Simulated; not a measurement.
AlH₃O₂F₂: molecular dynamics (part 1 of 3)

AlH₃O₂F₂, computed with RKS PBE0-D4/6-31G*.

It belongs to a series of runs on one base structure; here: dynamics from the highest image of the converged band. Figures and captions count atoms from 1; the log counts them from 0 in places.

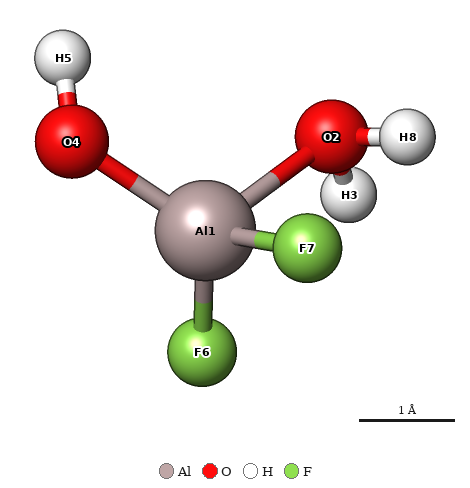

**Figure 1.** The input geometry (ball-and-stick view, seen at a tilt; atoms are numbered from 1 in the order of the input). Sticks mark near contacts.

**The input**
```yaml
crystal:
  periodic: [false, false, false]
  atoms:
    - { symbol: Al, position_ang: [0.039985, 0.519056, -0.133596] }
    - { symbol: O, position_ang: [0.030389, -0.05501, 1.769932] }
    - { symbol: H, position_ang: [-0.865655, -0.415272, 1.887518] }
    - { symbol: O, position_ang: [1.32684, -0.213828, -0.975608] }
    - { symbol: H, position_ang: [1.939239, -0.819072, -0.553161] }
    - { symbol: F, position_ang: [-1.515843, -0.028613, -0.378977] }
    - { symbol: F, position_ang: [0.145316, 2.130868, 0.28058] }
    - { symbol: H, position_ang: [0.058131, 0.788471, 2.25421] }
basis:
  gaussian: { orbitals: "6-31G*" }
hamiltonian:
  xc: pbe0
  dispersion: d4
md:
  timestep: 0.5
  n_steps: 200
  ensemble: nve
  temperature: 300.0
  initial_velocities: maxwell_boltzmann
  seed: 11479
```

Run on 2 threads of AMD EPYC (Zen 5), 24 GiB of memory available, shared host.

Run as:
```bash
dft run input.yaml --threads 2 --pin off --max-ram 3072MiB --backend cpu --events-out ev --progress --plain --runs-dir out
```

**Output**
```
Engine: dft, x86_64-unknown-linux-gnu
Functional definition: PBE0
  parameter a = 0.25
  parameter kappa = 0.804
  parameter beta = 0.06672455060314922
  exchange = (1 - a)*pbe_x(kappa = kappa, mu = beta*pi^2/3) + a*exact_x
  correlation = pbe_c(beta = beta)
812 factors; integrals over basis functions are off by at most 3.0e-4 eV
mean field evaluation 1: about -16157.5290 eV, gradient 7.5e1 eV
mean field evaluation 2: about -16147.9524 eV, gradient 1.1e2 eV
mean field evaluation 4: about -16166.3441 eV, gradient 3.7e0 eV
mean field evaluation 8: about -16166.3811 eV, gradient 1.3e-1 eV
mean field -16166.38112390 eV, -594.1035483366 hartree, gradient 6.7e-6 eV, S^2 0.000000; 0 other end points of the search recorded, 0 dependent functions left out
the calculation of the forces begins
reference -16166.38116065 eV, -594.1035496873 hartree; 25, 25 occupied and 60, 60 virtual orbitals, 812 factors
md step     0: t =     0.00 fs  T =   300.0 K  F+E_penalty+E_count = -16166.48256066 eV  E_kin = 0.232668 eV  conserved = -16166.24989266 eV  (24 SCF iters)
these checks for a lower state are left out or cut short: starts, cluster_reference, orbital_swaps, neighbouring_geometries, increment
812 factors; integrals over basis functions are off by at most 3.0e-4 eV
mean field evaluation 16: about -16166.3612 eV, gradient 6.3e-1 eV
mean field -16166.37814933 eV, -594.1034390232 hartree, gradient 8.0e-5 eV, S^2 0.000000; 0 other end points of the search recorded, 0 dependent functions left out
the calculation of the forces begins
reference -16166.37818611 eV, -594.1034403749 hartree; 25, 25 occupied and 60, 60 virtual orbitals, 812 factors
md step     1: t =     0.50 fs  T =   296.2 K  F+E_penalty+E_count = -16166.47957225 eV  E_kin = 0.229753 eV  conserved = -16166.24981933 eV  (26 SCF iters)
[... from here on the SCF iterations and repeated set-up lines of each step are left out, up to the last step ...]
md step     2: t =     1.00 fs  T =   286.7 K  F+E_penalty+E_count = -16166.47196840 eV  E_kin = 0.222354 eV  conserved = -16166.24961422 eV  (22 SCF iters)
md step     3: t =     1.50 fs  T =   275.3 K  F+E_penalty+E_count = -16166.46293410 eV  E_kin = 0.213547 eV  conserved = -16166.24938730 eV  (22 SCF iters)
md step     4: t =     2.00 fs  T =   266.5 K  F+E_penalty+E_count = -16166.45595269 eV  E_kin = 0.206678 eV  conserved = -16166.24927469 eV  (22 SCF iters)
md step     5: t =     2.50 fs  T =   262.3 K  F+E_penalty+E_count = -16166.45274918 eV  E_kin = 0.203405 eV  conserved = -16166.24934389 eV  (22 SCF iters)
md step     6: t =     3.00 fs  T =   261.4 K  F+E_penalty+E_count = -16166.45227936 eV  E_kin = 0.202736 eV  conserved = -16166.24954311 eV  (22 SCF iters)
md step     7: t =     3.50 fs  T =   260.1 K  F+E_penalty+E_count = -16166.45149739 eV  E_kin = 0.201753 eV  conserved = -16166.24974453 eV  (22 SCF iters)
md step     8: t =     4.00 fs  T =   254.6 K  F+E_penalty+E_count = -16166.44727852 eV  E_kin = 0.197441 eV  conserved = -16166.24983704 eV  (27 SCF iters)
md step     9: t =     4.50 fs  T =   242.9 K  F+E_penalty+E_count = -16166.43814394 eV  E_kin = 0.188360 eV  conserved = -16166.24978346 eV  (26 SCF iters)
md step    10: t =     5.00 fs  T =   226.0 K  F+E_penalty+E_count = -16166.42487477 eV  E_kin = 0.175254 eV  conserved = -16166.24962098 eV  (22 SCF iters)
md step    11: t =     5.50 fs  T =   207.0 K  F+E_penalty+E_count = -16166.40997001 eV  E_kin = 0.160542 eV  conserved = -16166.24942808 eV  (22 SCF iters)
md step    12: t =     6.00 fs  T =   189.7 K  F+E_penalty+E_count = -16166.39643463 eV  E_kin = 0.147148 eV  conserved = -16166.24928672 eV  (23 SCF iters)
md step    13: t =     6.50 fs  T =   176.9 K  F+E_penalty+E_count = -16166.38647284 eV  E_kin = 0.137216 eV  conserved = -16166.24925670 eV  (22 SCF iters)
md step    14: t =     7.00 fs  T =   169.2 K  F+E_penalty+E_count = -16166.38054835 eV  E_kin = 0.131196 eV  conserved = -16166.24935252 eV  (22 SCF iters)
md step    15: t =     7.50 fs  T =   164.6 K  F+E_penalty+E_count = -16166.37716788 eV  E_kin = 0.127635 eV  conserved = -16166.24953327 eV  (22 SCF iters)
md step    16: t =     8.00 fs  T =   159.7 K  F+E_penalty+E_count = -16166.37353927 eV  E_kin = 0.123827 eV  conserved = -16166.24971232 eV  (22 SCF iters)
md step    17: t =     8.50 fs  T =   151.0 K  F+E_penalty+E_count = -16166.36693342 eV  E_kin = 0.117142 eV  conserved = -16166.24979144 eV  (27 SCF iters)
md step    18: t =     9.00 fs  T =   137.3 K  F+E_penalty+E_count = -16166.35619632 eV  E_kin = 0.106483 eV  conserved = -16166.24971288 eV  (26 SCF iters)
md step    19: t =     9.50 fs  T =   120.0 K  F+E_penalty+E_count = -16166.34260147 eV  E_kin = 0.093096 eV  conserved = -16166.24950532 eV  (22 SCF iters)
md step    20: t =    10.00 fs  T =   103.3 K  F+E_penalty+E_count = -16166.32936902 eV  E_kin = 0.080085 eV  conserved = -16166.24928411 eV  (26 SCF iters)
md step    21: t =    10.50 fs  T =    91.2 K  F+E_penalty+E_count = -16166.31989451 eV  E_kin = 0.070711 eV  conserved = -16166.24918330 eV  (22 SCF iters)
md step    22: t =    11.00 fs  T =    85.7 K  F+E_penalty+E_count = -16166.31572973 eV  E_kin = 0.066471 eV  conserved = -16166.24925897 eV  (22 SCF iters)
md step    23: t =    11.50 fs  T =    85.5 K  F+E_penalty+E_count = -16166.31573581 eV  E_kin = 0.066286 eV  conserved = -16166.24945028 eV  (22 SCF iters)
md step    24: t =    12.00 fs  T =    86.8 K  F+E_penalty+E_count = -16166.31698038 eV  E_kin = 0.067347 eV  conserved = -16166.24963387 eV  (22 SCF iters)
md step    25: t =    12.50 fs  T =    86.2 K  F+E_penalty+E_count = -16166.31659784 eV  E_kin = 0.066885 eV  conserved = -16166.24971284 eV  (24 SCF iters)
md step    26: t =    13.00 fs  T =    82.1 K  F+E_penalty+E_count = -16166.31329952 eV  E_kin = 0.063636 eV  conserved = -16166.24966342 eV  (23 SCF iters)
md step    27: t =    13.50 fs  T =    75.1 K  F+E_penalty+E_count = -16166.30779598 eV  E_kin = 0.058272 eV  conserved = -16166.24952394 eV  (23 SCF iters)
md step    28: t =    14.00 fs  T =    68.2 K  F+E_penalty+E_count = -16166.30223742 eV  E_kin = 0.052876 eV  conserved = -16166.24936138 eV  (22 SCF iters)
md step    29: t =    14.50 fs  T =    64.4 K  F+E_penalty+E_count = -16166.29916312 eV  E_kin = 0.049919 eV  conserved = -16166.24924394 eV  (23 SCF iters)
md step    30: t =    15.00 fs  T =    66.0 K  F+E_penalty+E_count = -16166.30040935 eV  E_kin = 0.051187 eV  conserved = -16166.24922235 eV  (23 SCF iters)
md step    31: t =    15.50 fs  T =    73.5 K  F+E_penalty+E_count = -16166.30630177 eV  E_kin = 0.056988 eV  conserved = -16166.24931328 eV  (23 SCF iters)
md step    32: t =    16.00 fs  T =    85.0 K  F+E_penalty+E_count = -16166.31541020 eV  E_kin = 0.065925 eV  conserved = -16166.24948512 eV  (23 SCF iters)
md step    33: t =    16.50 fs  T =    97.2 K  F+E_penalty+E_count = -16166.32506907 eV  E_kin = 0.075409 eV  conserved = -16166.24965997 eV  (23 SCF iters)
md step    34: t =    17.00 fs  T =   106.8 K  F+E_penalty+E_count = -16166.33260306 eV  E_kin = 0.082860 eV  conserved = -16166.24974347 eV  (27 SCF iters)
md step    35: t =    17.50 fs  T =   112.3 K  F+E_penalty+E_count = -16166.33676732 eV  E_kin = 0.087087 eV  conserved = -16166.24967988 eV  (27 SCF iters)
md step    36: t =    18.00 fs  T =   114.8 K  F+E_penalty+E_count = -16166.33856476 eV  E_kin = 0.089065 eV  conserved = -16166.24950016 eV  (23 SCF iters)
md step    37: t =    18.50 fs  T =   117.9 K  F+E_penalty+E_count = -16166.34074031 eV  E_kin = 0.091422 eV  conserved = -16166.24931814 eV  (22 SCF iters)
md step    38: t =    19.00 fs  T =   124.8 K  F+E_penalty+E_count = -16166.34605312 eV  E_kin = 0.096797 eV  conserved = -16166.24925651 eV  (22 SCF iters)
md step    39: t =    19.50 fs  T =   136.8 K  F+E_penalty+E_count = -16166.35544325 eV  E_kin = 0.106089 eV  conserved = -16166.24935400 eV  (22 SCF iters)
md step    40: t =    20.00 fs  T =   152.0 K  F+E_penalty+E_count = -16166.36744474 eV  E_kin = 0.117904 eV  conserved = -16166.24954069 eV  (22 SCF iters)
md step    41: t =    20.50 fs  T =   167.0 K  F+E_penalty+E_count = -16166.37921054 eV  E_kin = 0.129509 eV  conserved = -16166.24970178 eV  (22 SCF iters)
md step    42: t =    21.00 fs  T =   178.6 K  F+E_penalty+E_count = -16166.38824084 eV  E_kin = 0.138481 eV  conserved = -16166.24976006 eV  (26 SCF iters)
md step    43: t =    21.50 fs  T =   185.5 K  F+E_penalty+E_count = -16166.39359404 eV  E_kin = 0.143886 eV  conserved = -16166.24970807 eV  (26 SCF iters)
md step    44: t =    22.00 fs  T =   188.8 K  F+E_penalty+E_count = -16166.39605079 eV  E_kin = 0.146462 eV  conserved = -16166.24958852 eV  (24 SCF iters)
md step    45: t =    22.50 fs  T =   190.9 K  F+E_penalty+E_count = -16166.39747996 eV  E_kin = 0.148020 eV  conserved = -16166.24945952 eV  (24 SCF iters)
md step    46: t =    23.00 fs  T =   194.1 K  F+E_penalty+E_count = -16166.39991792 eV  E_kin = 0.150544 eV  conserved = -16166.24937362 eV  (23 SCF iters)
md step    47: t =    23.50 fs  T =   200.3 K  F+E_penalty+E_count = -16166.40472306 eV  E_kin = 0.155357 eV  conserved = -16166.24936607 eV  (24 SCF iters)
md step    48: t =    24.00 fs  T =   209.6 K  F+E_penalty+E_count = -16166.41200319 eV  E_kin = 0.162556 eV  conserved = -16166.24944725 eV  (23 SCF iters)
md step    49: t =    24.50 fs  T =   220.3 K  F+E_penalty+E_count = -16166.42046733 eV  E_kin = 0.170876 eV  conserved = -16166.24959105 eV  (23 SCF iters)
md step    50: t =    25.00 fs  T =   229.7 K  F+E_penalty+E_count = -16166.42786434 eV  E_kin = 0.178132 eV  conserved = -16166.24973264 eV  (27 SCF iters)
md step    51: t =    25.50 fs  T =   234.9 K  F+E_penalty+E_count = -16166.43200760 eV  E_kin = 0.182217 eV  conserved = -16166.24979105 eV  (26 SCF iters)
md step    52: t =    26.00 fs  T =   235.0 K  F+E_penalty+E_count = -16166.43200508 eV  E_kin = 0.182285 eV  conserved = -16166.24972019 eV  (27 SCF iters)
md step    53: t =    26.50 fs  T =   231.3 K  F+E_penalty+E_count = -16166.42893836 eV  E_kin = 0.179387 eV  conserved = -16166.24955185 eV  (26 SCF iters)
md step    54: t =    27.00 fs  T =   226.9 K  F+E_penalty+E_count = -16166.42534765 eV  E_kin = 0.175956 eV  conserved = -16166.24939158 eV  (27 SCF iters)
md step    55: t =    27.50 fs  T =   224.7 K  F+E_penalty+E_count = -16166.42364503 eV  E_kin = 0.174300 eV  conserved = -16166.24934531 eV  (22 SCF iters)
md step    56: t =    28.00 fs  T =   225.8 K  F+E_penalty+E_count = -16166.42453935 eV  E_kin = 0.175103 eV  conserved = -16166.24943645 eV  (22 SCF iters)
md step    57: t =    28.50 fs  T =   228.3 K  F+E_penalty+E_count = -16166.42667657 eV  E_kin = 0.177084 eV  conserved = -16166.24959305 eV  (26 SCF iters)
md step    58: t =    29.00 fs  T =   229.5 K  F+E_penalty+E_count = -16166.42769481 eV  E_kin = 0.177982 eV  conserved = -16166.24971233 eV  (26 SCF iters)
md step    59: t =    29.50 fs  T =   227.0 K  F+E_penalty+E_count = -16166.42576409 eV  E_kin = 0.176030 eV  conserved = -16166.24973445 eV  (26 SCF iters)
md step    60: t =    30.00 fs  T =   220.3 K  F+E_penalty+E_count = -16166.42052325 eV  E_kin = 0.170858 eV  conserved = -16166.24966506 eV  (26 SCF iters)
md step    61: t =    30.50 fs  T =   210.8 K  F+E_penalty+E_count = -16166.41304248 eV  E_kin = 0.163493 eV  conserved = -16166.24954943 eV  (26 SCF iters)
md step    62: t =    31.00 fs  T =   200.8 K  F+E_penalty+E_count = -16166.40514547 eV  E_kin = 0.155707 eV  conserved = -16166.24943885 eV  (23 SCF iters)
md step    63: t =    31.50 fs  T =   192.4 K  F+E_penalty+E_count = -16166.39859584 eV  E_kin = 0.149224 eV  conserved = -16166.24937219 eV  (23 SCF iters)
md step    64: t =    32.00 fs  T =   187.1 K  F+E_penalty+E_count = -16166.39445979 eV  E_kin = 0.145089 eV  conserved = -16166.24937114 eV  (22 SCF iters)
md step    65: t =    32.50 fs  T =   184.8 K  F+E_penalty+E_count = -16166.39274711 eV  E_kin = 0.143308 eV  conserved = -16166.24943874 eV  (26 SCF iters)
md step    66: t =    33.00 fs  T =   184.2 K  F+E_penalty+E_count = -16166.39237621 eV  E_kin = 0.142824 eV  conserved = -16166.24955270 eV  (23 SCF iters)
md step    67: t =    33.50 fs  T =   183.0 K  F+E_penalty+E_count = -16166.39155142 eV  E_kin = 0.141889 eV  conserved = -16166.24966197 eV  (26 SCF iters)
md step    68: t =    34.00 fs  T =   179.1 K  F+E_penalty+E_count = -16166.38857734 eV  E_kin = 0.138876 eV  conserved = -16166.24970164 eV  (26 SCF iters)
md step    69: t =    34.50 fs  T =   171.8 K  F+E_penalty+E_count = -16166.38285247 eV  E_kin = 0.133221 eV  conserved = -16166.24963175 eV  (26 SCF iters)
md step    70: t =    35.00 fs  T =   162.4 K  F+E_penalty+E_count = -16166.37544414 eV  E_kin = 0.125965 eV  conserved = -16166.24947889 eV  (26 SCF iters)
md step    71: t =    35.50 fs  T =   153.9 K  F+E_penalty+E_count = -16166.36865792 eV  E_kin = 0.119324 eV  conserved = -16166.24933441 eV  (22 SCF iters)
md step    72: t =    36.00 fs  T =   148.8 K  F+E_penalty+E_count = -16166.36466224 eV  E_kin = 0.115370 eV  conserved = -16166.24929269 eV  (22 SCF iters)
md step    73: t =    36.50 fs  T =   147.9 K  F+E_penalty+E_count = -16166.36408842 eV  E_kin = 0.114712 eV  conserved = -16166.24937624 eV  (23 SCF iters)
md step    74: t =    37.00 fs  T =   149.8 K  F+E_penalty+E_count = -16166.36569184 eV  E_kin = 0.116171 eV  conserved = -16166.24952049 eV  (22 SCF iters)
md step    75: t =    37.50 fs  T =   151.7 K  F+E_penalty+E_count = -16166.36729608 eV  E_kin = 0.117665 eV  conserved = -16166.24963110 eV  (25 SCF iters)
md step    76: t =    38.00 fs  T =   151.6 K  F+E_penalty+E_count = -16166.36720365 eV  E_kin = 0.117551 eV  conserved = -16166.24965229 eV  (25 SCF iters)
md step    77: t =    38.50 fs  T =   148.9 K  F+E_penalty+E_count = -16166.36506919 eV  E_kin = 0.115480 eV  conserved = -16166.24958878 eV  (25 SCF iters)
md step    78: t =    39.00 fs  T =   144.9 K  F+E_penalty+E_count = -16166.36186615 eV  E_kin = 0.112382 eV  conserved = -16166.24948409 eV  (23 SCF iters)
md step    79: t =    39.50 fs  T =   141.6 K  F+E_penalty+E_count = -16166.35923761 eV  E_kin = 0.109850 eV  conserved = -16166.24938764 eV  (23 SCF iters)
md step    80: t =    40.00 fs  T =   141.0 K  F+E_penalty+E_count = -16166.35872089 eV  E_kin = 0.109386 eV  conserved = -16166.24933474 eV  (23 SCF iters)
md step    81: t =    40.50 fs  T =   144.2 K  F+E_penalty+E_count = -16166.36116626 eV  E_kin = 0.111823 eV  conserved = -16166.24934279 eV  (23 SCF iters)
md step    82: t =    41.00 fs  T =   150.9 K  F+E_penalty+E_count = -16166.36644488 eV  E_kin = 0.117033 eV  conserved = -16166.24941166 eV  (23 SCF iters)
md step    83: t =    41.50 fs  T =   159.8 K  F+E_penalty+E_count = -16166.37345384 eV  E_kin = 0.123932 eV  conserved = -16166.24952179 eV  (23 SCF iters)
md step    84: t =    42.00 fs  T =   168.7 K  F+E_penalty+E_count = -16166.38044922 eV  E_kin = 0.130819 eV  conserved = -16166.24963064 eV  (28 SCF iters)
md step    85: t =    42.50 fs  T =   175.4 K  F+E_penalty+E_count = -16166.38573112 eV  E_kin = 0.136050 eV  conserved = -16166.24968160 eV  (28 SCF iters)
md step    86: t =    43.00 fs  T =   179.1 K  F+E_penalty+E_count = -16166.38851365 eV  E_kin = 0.138879 eV  conserved = -16166.24963480 eV  (28 SCF iters)
md step    87: t =    43.50 fs  T =   180.5 K  F+E_penalty+E_count = -16166.38950604 eV  E_kin = 0.140001 eV  conserved = -16166.24950527 eV  (26 SCF iters)
md step    88: t =    44.00 fs  T =   182.2 K  F+E_penalty+E_count = -16166.39065118 eV  E_kin = 0.141280 eV  conserved = -16166.24937150 eV  (22 SCF iters)
md step    89: t =    44.50 fs  T =   186.5 K  F+E_penalty+E_count = -16166.39393851 eV  E_kin = 0.144612 eV  conserved = -16166.24932695 eV  (22 SCF iters)
```

The PBE0-D4/6-31G* dynamics run behind this (8 atoms in its input) took 2.4 min of wall time on 2 threads of AMD EPYC 9B45 (Zen 5). The machine was shared with other jobs. The program was a development build.
